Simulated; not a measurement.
# interstitial Cu in Si: molecular dynamics

The plan is to see whether the interstitial stays in its void or moves on. The start is relaxed first. Runs: 300 steps of 3 fs under a Langevin thermostat at 900 K; 300 steps of 2 fs under a Langevin thermostat at 1260 K. The host cell (diamond) has 16 atoms; the extra atom is the last.

Method: DFT LDA, plane waves, PAW, scalar-relativistic, collinear spin.

## (1) Starting point

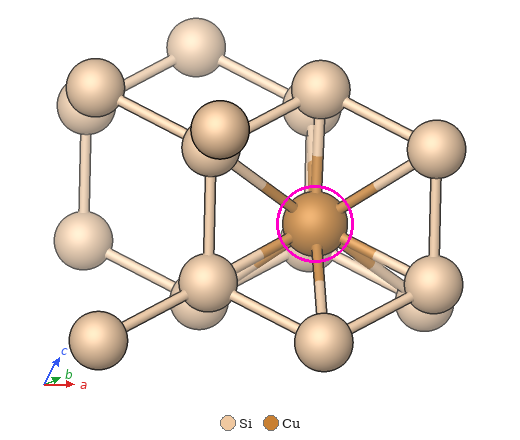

Start, viewed from a free direction; silicon light orange, copper orange. Each atom of the cell is drawn once, at one copy chosen for all pictures, so bonds across the cell's faces may be missing. Ringed: Cu17.

The coordinates stand in the first input below.

## (2) Preparing the start

The input, input.yaml:

```yaml
accuracy: low
crystal:
  lattice:
    - [0.0, 5.43, 5.43]
    - [5.43, 0.0, 5.43]
    - [5.43, 5.43, 0.0]
  atoms:
    - { symbol: Si, position: [0.0, 0.0, 0.0] }
    - { symbol: Si, position: [0.125, 0.125, 0.125] }
    - { symbol: Si, position: [0.0, 0.0, 0.5] }
    - { symbol: Si, position: [0.125, 0.125, 0.625] }
    - { symbol: Si, position: [0.0, 0.5, 0.0] }
    - { symbol: Si, position: [0.125, 0.625, 0.125] }
    - { symbol: Si, position: [0.0, 0.5, 0.5] }
    - { symbol: Si, position: [0.125, 0.625, 0.625] }
    - { symbol: Si, position: [0.5, 0.0, 0.0] }
    - { symbol: Si, position: [0.625, 0.125, 0.125] }
    - { symbol: Si, position: [0.5, 0.0, 0.5] }
    - { symbol: Si, position: [0.625, 0.125, 0.625] }
    - { symbol: Si, position: [0.5, 0.5, 0.0] }
    - { symbol: Si, position: [0.625, 0.625, 0.125] }
    - { symbol: Si, position: [0.5, 0.5, 0.5] }
    - { symbol: Si, position: [0.625, 0.625, 0.625] }
    - { symbol: Cu, position: [0.242855, 0.2494116, 0.7526285], spin: 1.0 }
magnetization:
  spin_polarized: true
basis:
  ecutwfc: 420.0
kpoints:
  mp_grid: { grid: [2, 2, 2] }
hamiltonian:
  xc: lda
  pseudopotentials: { kind: paw, paw: { folder: soft_1 } }
scf:
  occupations: { method: fermi_dirac, width: 0.05 }
  lower_state_search: "off"
relax:
  f_tol: 0.08
  max_steps: 25
  adjacent_minimum: "off"
output:
  write_density: true
  write_potential: true
  elf: true
  volumetric_format: npy
```

On the command line:

```console
$ dft run input.yaml --threads 2 --pin off --max-ram 5120MiB --backend cpu --events-out ev --progress --plain --runs-dir out
```

The log of the run, shortened:

```text
Warning: <dir> the record states the generating functional pbe (its physics header spells it `PBE`), which answers neither for hamiltonian.xc's functional nor for the lda family's — results may be inconsistent (PPs are generated against a specific XC)
[...]
Warning: RAYON_NUM_THREADS=2 ignored (pool sized by the plan → 2); use --threads N
[...]
Pseudopotentials: kind: paw
Pseudopotential: Si, paw, valence charge 4, recommended cutoff 420 eV (normal), <dir>
Pseudopotential: Cu, paw, valence charge 19, recommended cutoff 420 eV (normal), <dir>
Functional definition: SPW92
[...]
Crystal: 17 atoms, lattice volume = 320.206 Å³
Basis set: ecut = 420 eV, 6231 PW (Γ)
Bands: 59, of which v1, the nominal top of the filled ones, is band 42 counted from 1 (41 counted from 0)
Symmetry: 1 space group operations
Space group: P1 (ITA 1), of the structure as read, at distance tolerance 6.8e-5 Å
Magnetic group: BNS 1.1 (UNI 1), of the structure as read, at distance tolerance 6.8e-5 Å
k-points: 8
[...]
WARN: the starting moments were not kept: the SCF closed with an absolute magnetisation of 8.9e-5 μB, where they sum to 1 μB in size (1 site). That is at most 0.1 of that sum. Measured as dr2_m measures the in/out step, that magnetisation stands 2.2e-10 eV from none, at or under the [...]
relax step   1: F+E_penalty+E_count = -16291.25115369 eV  Δ(F+E_penalty+E_count) = +0.000e0 eV  max|allowed force component| = 4.083e-1 eV/Å  Δτ_max = 0.0000 Å  (13 SCF iters, dr2 threshold 1.00e-4 eV, accepted)
[...]
relax step   4: F+E_penalty+E_count = -16291.29062901 eV  Δ(F+E_penalty+E_count) = -3.443e-4 eV  max|allowed force component| = 1.215e-2 eV/Å  Δτ_max = 0.0070 Å  (6 SCF iters, accepted)
[...]
relax step   5: F+E_penalty+E_count = -16291.29077050 eV  Δ(F+E_penalty+E_count) = -1.415e-4 eV  max|allowed force component| = 1.389e-2 eV/Å  Δτ_max = 0.0085 Å  (6 SCF iters, accepted)
[...]
spin=Collinear: Kerker preconditioning applied to the charge; magnetization (m = ρ↑ − ρ↓) channel mixes plain (no charge-response kernel on spin).
```

## (3) The log goes on: start relaxed

The log, continued:

```text
the starting moments were not kept: the SCF closed with an absolute magnetisation of 7.7e-6 μB, where they sum to 1 μB in size (1 site). That is at most 0.1 of that sum. Measured as dr2_m measures the in/out step, that magnetisation stands 1.4e-12 eV from none, at or under the dr2_threshold of 1.0e-7 eV: it is no larger than a step whose dr2_m would equal this threshold.
relax step   6: F+E_penalty+E_count = -16291.29082608 eV  Δ(F+E_penalty+E_count) = -5.559e-5 eV  max|allowed force component| = 1.616e-2 eV/Å  Δτ_max = 0.0029 Å  (6 SCF iters, accepted)
preconditioner: auto → Kerker (q_TF=auto, 2.179 Å⁻¹)  [metal: Δε(μ)=0.020 eV  Ē_g=7.808 eV  σ=0.050 eV  W_gap=0.10  n_scr=58 (ndim 8)  ℏωp=18.0 eV  f_vac=0.000  D(μ)=8.77/eV (n_scr^D=58)]
spin=Collinear: Kerker preconditioning applied to the charge; magnetization (m = ρ↑ − ρ↓) channel mixes plain (no charge-response kernel on spin).
the starting moments were not kept: the SCF closed with an absolute magnetisation of 2.7e-5 μB, where they sum to 1 μB in size (1 site). That is at most 0.1 of that sum. Measured as dr2_m measures the in/out step, that magnetisation stands 1.5e-11 eV from none, at or under the dr2_threshold of 1.0e-7 eV: it is no larger than a step whose dr2_m would equal this threshold.
relax step   7: F+E_penalty+E_count = -16291.29190271 eV  Δ(F+E_penalty+E_count) = -1.077e-3 eV  max|allowed force component| = 4.558e-2 eV/Å  Δτ_max = 0.0551 Å  (8 SCF iters, accepted)
preconditioner: auto → Kerker (q_TF=auto, 2.179 Å⁻¹)  [metal: Δε(μ)=0.009 eV  Ē_g=7.810 eV  σ=0.050 eV  W_gap=0.04  n_scr=58 (ndim 8)  ℏωp=18.0 eV  f_vac=0.000  D(μ)=8.88/eV (n_scr^D=58)]
spin=Collinear: Kerker preconditioning applied to the charge; magnetization (m = ρ↑ − ρ↓) channel mixes plain (no charge-response kernel on spin).
the starting moments were not kept: the SCF closed with an absolute magnetisation of 1.6e-5 μB, where they sum to 1 μB in size (1 site). That is at most 0.1 of that sum. Measured as dr2_m measures the in/out step, that magnetisation stands 4.7e-12 eV from none, at or under the dr2_threshold of 1.0e-7 eV: it is no larger than a step whose dr2_m would equal this threshold.
relax step   8: F+E_penalty+E_count = -16291.29436981 eV  Δ(F+E_penalty+E_count) = -2.467e-3 eV  max|allowed force component| = 9.084e-2 eV/Å  Δτ_max = 0.0664 Å  (9 SCF iters, accepted)
preconditioner: auto → Kerker (q_TF=auto, 2.179 Å⁻¹)  [metal: Δε(μ)=0.010 eV  Ē_g=7.804 eV  σ=0.050 eV  W_gap=0.05  n_scr=58 (ndim 8)  ℏωp=18.0 eV  f_vac=0.000  D(μ)=8.87/eV (n_scr^D=58)]
spin=Collinear: Kerker preconditioning applied to the charge; magnetization (m = ρ↑ − ρ↓) channel mixes plain (no charge-response kernel on spin).
the starting moments were not kept: the SCF closed with an absolute magnetisation of 1.4e-4 μB, where they sum to 1 μB in size (1 site). That is at most 0.1 of that sum. Measured as dr2_m measures the in/out step, that magnetisation stands 4.3e-10 eV from none, at or under the dr2_threshold of 8.3e-6 eV: it is no larger than a step whose dr2_m would equal this threshold.
relax step   9: F+E_penalty+E_count = -16291.29935928 eV  Δ(F+E_penalty+E_count) = -4.989e-3 eV  max|allowed force component| = 1.485e-1 eV/Å  Δτ_max = 0.0914 Å  (8 SCF iters, dr2 threshold 8.25e-6 eV, accepted)
preconditioner: auto → Kerker (q_TF=auto, 2.179 Å⁻¹)  [metal: Δε(μ)=0.010 eV  Ē_g=7.814 eV  σ=0.050 eV  W_gap=0.05  n_scr=58 (ndim 8)  ℏωp=18.0 eV  f_vac=0.000  D(μ)=8.72/eV (n_scr^D=58)]
spin=Collinear: Kerker preconditioning applied to the charge; magnetization (m = ρ↑ − ρ↓) channel mixes plain (no charge-response kernel on spin).
the starting moments were not kept: the SCF closed with an absolute magnetisation of 5.0e-4 μB, where they sum to 1 μB in size (1 site). That is at most 0.1 of that sum. Measured as dr2_m measures the in/out step, that magnetisation stands 4.8e-9 eV from none, at or under the dr2_threshold of 2.2e-5 eV: it is no larger than a step whose dr2_m would equal this threshold.
relax step  10: F+E_penalty+E_count = -16291.30710996 eV  Δ(F+E_penalty+E_count) = -7.751e-3 eV  max|allowed force component| = 1.590e-1 eV/Å  Δτ_max = 0.0592 Å  (6 SCF iters, dr2 threshold 2.21e-5 eV, accepted)
preconditioner: auto → Kerker (q_TF=auto, 2.179 Å⁻¹)  [metal: Δε(μ)=0.006 eV  Ē_g=7.808 eV  σ=0.050 eV  W_gap=0.03  n_scr=58 (ndim 8)  ℏωp=18.0 eV  f_vac=0.000  D(μ)=7.95/eV (n_scr^D=58)]
spin=Collinear: Kerker preconditioning applied to the charge; magnetization (m = ρ↑ − ρ↓) channel mixes plain (no charge-response kernel on spin).
the starting moments were not kept: the SCF closed with an absolute magnetisation of 6.1e-4 μB, where they sum to 1 μB in size (1 site). That is at most 0.1 of that sum. Measured as dr2_m measures the in/out step, that magnetisation stands 8.5e-9 eV from none, at or under the dr2_threshold of 2.5e-5 eV: it is no larger than a step whose dr2_m would equal this threshold.
relax step  11: F+E_penalty+E_count = -16291.31607048 eV  Δ(F+E_penalty+E_count) = -8.961e-3 eV  max|allowed force component| = 1.858e-1 eV/Å  Δτ_max = 0.0843 Å  (7 SCF iters, dr2 threshold 2.53e-5 eV, accepted)
preconditioner: auto → Resta (q_TF=auto, 2.179 Å⁻¹)  ε∞=6.3  [insulator: Δε(μ)=0.238 eV  Ē_g=7.788 eV  σ=0.050 eV  W_gap=0.54  n_scr=58 (ndim 8)  ℏωp=18.0 eV  f_vac=0.000  D(μ)=6.88/eV (n_scr^D=50)  ε∞_Penn≈6.3]
spin=Collinear: Resta preconditioning applied to the charge; magnetization (m = ρ↑ − ρ↓) channel mixes plain (no charge-response kernel on spin).
preconditioner: auto → Kerker (q_TF=auto, 2.179 Å⁻¹)  [metal: Δε(μ)=0.020 eV  Ē_g=7.853 eV  σ=0.050 eV  W_gap=0.10  n_scr=58 (ndim 8)  ℏωp=18.0 eV  f_vac=0.000  D(μ)=6.63/eV (n_scr^D=50)]
spin=Collinear: Kerker preconditioning applied to the charge; magnetization (m = ρ↑ − ρ↓) channel mixes plain (no charge-response kernel on spin).
the starting moments were not kept: the SCF closed with an absolute magnetisation of 2.6e-4 μB, where they sum to 1 μB in size (1 site). That is at most 0.1 of that sum. Measured as dr2_m measures the in/out step, that magnetisation stands 1.7e-9 eV from none, at or under the dr2_threshold of 3.5e-5 eV: it is no larger than a step whose dr2_m would equal this threshold.
relax step  12: F+E_penalty+E_count = -16291.35218178 eV  Δ(F+E_penalty+E_count) = -3.611e-2 eV  max|allowed force component| = 7.926e-2 eV/Å  Δτ_max = 0.2000 Å  (8 SCF iters, dr2 threshold 3.45e-5 eV, accepted)
preconditioner: auto → Kerker (q_TF=auto, 2.179 Å⁻¹)  [metal: Δε(μ)=0.046 eV  Ē_g=7.834 eV  σ=0.050 eV  W_gap=0.22  n_scr=58 (ndim 8)  ℏωp=18.0 eV  f_vac=0.000  D(μ)=6.77/eV (n_scr^D=50)]
spin=Collinear: Kerker preconditioning applied to the charge; magnetization (m = ρ↑ − ρ↓) channel mixes plain (no charge-response kernel on spin).
the starting moments were not kept: the SCF closed with an absolute magnetisation of 2.6e-5 μB, where they sum to 1 μB in size (1 site). That is at most 0.1 of that sum. Measured as dr2_m measures the in/out step, that magnetisation stands 1.5e-11 eV from none, at or under the dr2_threshold of 1.0e-7 eV: it is no larger than a step whose dr2_m would equal this threshold.
relax step  13: F+E_penalty+E_count = -16291.35218192 eV  Δ(F+E_penalty+E_count) = -1.396e-7 eV  max|allowed force component| = 7.924e-2 eV/Å  Δτ_max = 0.0000 Å  (4 SCF iters, accepted)
NSCF: frozen V_eff on 8 k-points
the band table was solved once a step of the walk had ended and its energy, with any forces and stress, was formed, with the checks that follow a solve (5085 applications of the Hamiltonian). They found nothing against the state; the energy, forces and stress were not computed again (output.eigenvalues in the input reference)
Magnetization: -0.0000 μB (41.5000 up, 41.5000 down)
Absolute magnetization: 0.0000 μB (∫|ρ↑−ρ↓|, with the PAW one-centre terms)
Spin contamination: 0.0000 ħ² per cell (⟨S²⟩ above its minimum at these occupations)
Per-site moments (μB) at R_I (Å): [(-1.252662252516843e-7, 0.9651410354457446), (-4.2673737659586495e-7, 0.9640990187118583), (-1.9039916323136796e-6, 0.9638135077127274), (-4.001697812185604e-7, 0.9643998463529101), (-1.3555231603705944e-7, 0.9653929971736274), (-7.599933417826647e-8, 0.9642389399175354), (-1.3363345933063737e-7, 0.965255223556281), (-4.4414729853672445e-7, 0.9638135077127274), (-3.2183173512274917e-7, 0.964990325890361), (-2.2351434073595007e-7, 0.9645996756628293), (-3.2139200779637706e-7, 0.9654114512709149), (-5.423649161865206e-7, 0.9713427394654486), (-2.991686043798543e-8, 0.9642389399175354), (-2.5504003258009935e-7, 0.9653929971736274), (-3.1630689565380294e-7, 0.9645092126405463), (-2.436734013993608e-7, 0.965110401881587), (-1.2160003892286334e-6, 0.9644048712347962)]
Free energy (F): -16291.352182 eV
Harris-Foulkes:  -16291.352182 eV  (|F-HF|=7.39e-9)
Internal energy: -16291.298987 eV  (E = F + TS)
E sigma→0 (E₀):  -16291.325584 eV
Entropy (-TS):   -0.053195 eV (-3.129 meV/atom)
Fermi energy:    7.318087 eV
--- Per-component energies (eV) ---
[...]
  E_band       = -456.505150
  E_kinetic    = 926.017844
  E_local      = -8357.499841  (includes V_loc(G=0)·N_el)
  E_nonlocal   = 1274.604627
  E_hartree    = 3670.656752
  E_xc         = -968.060239
  E_vxc        = -862.351881  (∫ρ·V_xc dr)
  E_paw        = -9507.396494  (= ΣΔE_a)
  E_vpaw       = -778.590594  (= ΣTr[D̂ρ^β])
  E_aug_tail   = 0.001443  (compensation charges beyond the density's cutoff)
  E_ewald      = -3331.422032
  E_core_change = 1.798954  (= ΣΔE_core)
  E_smearing   = -0.053195  (= −TS)
  E_closure    = 0.000000  (closes the sum)
  Σ components = -16291.352182   (vs F -16291.352182, Δ=0.00e0)
--- Forces (eV/Å), atoms counted from 1 ---
  atom   1  Si    -0.02373482     0.02463265    -0.03986717
  atom   2  Si     0.04162143     0.03860513    -0.06723437
  atom   3  Si    -0.05048164     0.06332641     0.07924072
  atom   4  Si    -0.03704150    -0.04315670    -0.05570842
  atom   5  Si     0.01987926     0.01684257     0.01570592
  atom   6  Si     0.02257399    -0.02263348    -0.02214864
  atom   7  Si    -0.01940111    -0.02291965     0.01907859
  atom   8  Si     0.05278269    -0.06590645     0.04028939
  atom   9  Si    -0.03382844    -0.05825976     0.02843170
  atom  10  Si    -0.02149239     0.02267485    -0.02741757
  atom  11  Si     0.06315361     0.03414378     0.03103241
  atom  12  Si    -0.06142652     0.05066300     0.04159120
  atom  13  Si     0.01378900    -0.00552165     0.00375444
  atom  14  Si     0.01519293     0.00955154     0.01214407
  atom  15  Si    -0.03279346     0.03060545    -0.05520772
  atom  16  Si    -0.01387654    -0.02100320     0.01744890
  atom  17  Cu     0.06508230    -0.05164596    -0.02113790
  max |Σ_I F_I| component: 4.45e-6 eV/Å
--- Band table (eV; the first three rows and the last of 16) ---
  k-point 0 ↑: bands = ["-105.9352", "-63.8338", "-63.8315", "-63.6109", "-5.4183", "-3.0677", "-3.0311", "-3.0307", "-2.9135", "-1.4616", "-1.2720", "-1.2668", "-1.2092", "-1.2080", "-1.1782", "-0.7020", "-0.3305", "-0.3286", "-0.3173", "2.4522", "2.4589", "2.6850", "2.7897", "2.7926", "3.6123", "3.6171", "3.9373", "3.9917", "4.0693", "4.0737", "5.4845", "5.4906", "5.5148", "5.5440", "5.5485", "5.6362", "5.8051", "5.8149", "6.1812", "6.7677", "6.9072", "6.9252", "7.0711", "7.3863", "7.3895", "7.4985", "7.5060", "8.0252", "8.0734", "8.2492", "8.2568", "8.9739", "8.9848", "9.3340", "9.6519", "9.7711", "9.7732", "9.8083", "10.0223"]
  k-point 1 ↑: bands = ["-105.9352", "-63.8338", "-63.8315", "-63.6109", "-4.7299", "-4.4796", "-2.8261", "-2.7693", "-2.6418", "-2.5426", "-2.5250", "-2.4943", "-0.0844", "-0.0413", "0.0752", "0.1663", "0.3659", "0.3793", "1.6684", "2.3739", "2.4753", "2.5597", "2.6362", "2.7279", "2.8646", "3.0202", "3.0750", "3.1511", "3.4204", "3.6609", "4.0138", "4.3055", "4.5419", "4.5948", "4.6512", "4.7421", "4.8527", "5.9692", "5.9901", "6.0080", "6.1475", "7.3597", "7.9132", "7.9888", "8.1281", "8.2163", "8.2450", "8.5803", "8.6284", "9.9484", "10.0527", "10.3216", "10.3628", "10.6819", "10.7635", "11.0349", "11.0621", "11.0876", "11.1503"]
  k-point 2 ↑: bands = ["-105.9352", "-63.8338", "-63.8315", "-63.6109", "-4.7306", "-4.4786", "-2.8263", "-2.7699", "-2.6423", "-2.5431", "-2.5260", "-2.4922", "-0.0791", "-0.0388", "0.0749", "0.1612", "0.3624", "0.3798", "1.6723", "2.3758", "2.4704", "2.5562", "2.6430", "2.7298", "2.8672", "3.0161", "3.0727", "3.1470", "3.4201", "3.6603", "4.0086", "4.3084", "4.5459", "4.5920", "4.6533", "4.7441", "4.8532", "5.9640", "5.9902", "6.0075", "6.1546", "7.3660", "7.9085", "7.9875", "8.1283", "8.2168", "8.2435", "8.5801", "8.6289", "9.9430", "10.0528", "10.3228", "10.3644", "10.6873", "10.7627", "11.0322", "11.0613", "11.0874", "11.1489"]
  k-point 7 ↓: bands = ["-105.9352", "-63.8338", "-63.8315", "-63.6109", "-4.7292", "-4.4807", "-2.8260", "-2.7683", "-2.6415", "-2.5419", "-2.5237", "-2.4964", "-0.0892", "-0.0433", "0.0747", "0.1707", "0.3682", "0.3783", "1.6658", "2.3729", "2.4795", "2.5622", "2.6312", "2.7268", "2.8630", "3.0237", "3.0773", "3.1544", "3.4217", "3.6617", "4.0178", "4.3026", "4.5382", "4.5968", "4.6499", "4.7406", "4.8519", "5.9731", "5.9899", "6.0073", "6.1419", "7.3539", "7.9168", "7.9896", "8.1281", "8.2162", "8.2458", "8.5802", "8.6280", "9.9534", "10.0530", "10.3197", "10.3597", "10.6781", "10.7635", "11.0378", "11.0632", "11.0891", "11.1519"]
--- Relaxed structure (13 steps of the walk, 13 accepted, 0 SCFs on fresh bases) ---
  F+E_penalty+E_count = -16291.35218192 eV   max|allowed force component| = 7.924e-2 eV/Å
  atoms:
    - { symbol: Si, position: [0.013617434015603624, -0.010679330553285366, -0.00167685459425994] }
    - { symbol: Si, position: [0.12832308063713077, 0.11537546209621656, 0.14147474695419454] }
    - { symbol: Si, position: [-0.035059987562838874, 0.009794257455836371, 0.5118103216588794] }
    - { symbol: Si, position: [0.12761667694786966, 0.11489788728657886, 0.6145824004038465] }
    - { symbol: Si, position: [0.014270709638657314, 0.49824708856523214, -0.00122635716429903] }
    - { symbol: Si, position: [0.15520083942992252, 0.6152797070379536, 0.11488917128818227] }
    - { symbol: Si, position: [0.013931016361521942, 0.498097664248737, 0.4889441175829956] }
    - { symbol: Si, position: [0.12901033551462265, 0.6396548363791912, 0.6157892795411655] }
    - { symbol: Si, position: [0.5013709540818541, -0.005778777563150761, 0.011031058577817665] }
    - { symbol: Si, position: [0.6404902884239337, 0.11850118218578143, 0.12064251685176608] }
    - { symbol: Si, position: [0.5008072343478361, -0.005861184829452498, 0.4936569201064984] }
    - { symbol: Si, position: [0.5876005705426918, 0.13737073052199145, 0.6374740013824555] }
    - { symbol: Si, position: [0.5280141283309308, 0.4912449728992587, -0.009381858182982539] }
    - { symbol: Si, position: [0.6410340430201549, 0.6211328854550318, 0.12083962887599342] }
    - { symbol: Si, position: [0.501895150444138, 0.5106772094778176, 0.49389948816584106] }
    - { symbol: Si, position: [0.640754132490534, 0.6210785969217084, 0.6176700036633197] }
    - { symbol: Cu, position: [0.15397839333543775, 0.28037841241455386, 0.782209914888587] }
```

It took 93 s on 2 threads of Arm Neoverse V2, shared host; peak memory 0.7 GiB.

Relaxation path:

```csv
step,energy from step 1 (eV/cell),largest force component (eV/Å)
1,0.0000,0.4083
2,-0.0328,0.1734
3,-0.0391,0.0250
4,-0.0395,0.0122
5,-0.0396,0.0139
6,-0.0397,0.0162
7,-0.0407,0.0456
8,-0.0432,0.0908
9,-0.0482,0.1485
10,-0.0560,0.1590
11,-0.0649,0.1858
12,-0.1010,0.0793
13,-0.1010,0.0792
```

Step 1 is the start. Step 13 solves the same geometry again.

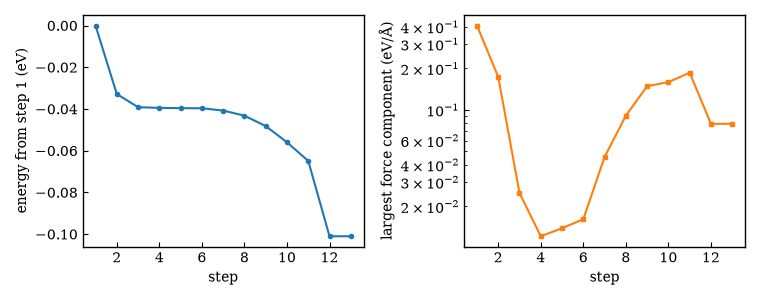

Energy and largest force along the relaxation.

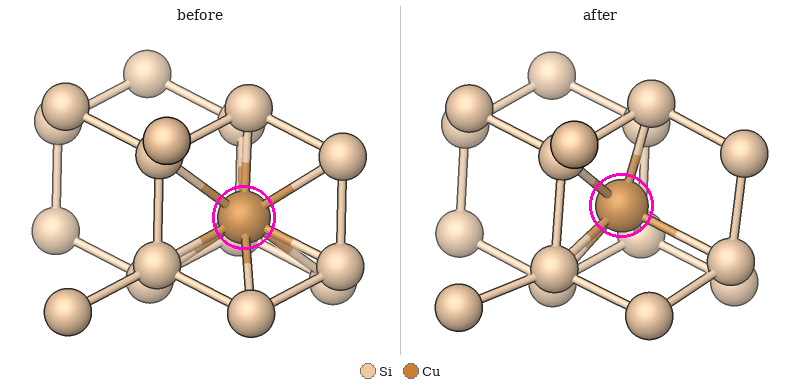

Before and after, at one scale. Each atom of the cell is drawn once, at one copy chosen for all pictures, so bonds across the cell's faces may be missing.

The atom that moved most is Cu17, by 0.56 Å.

[end of part 1 of 3]
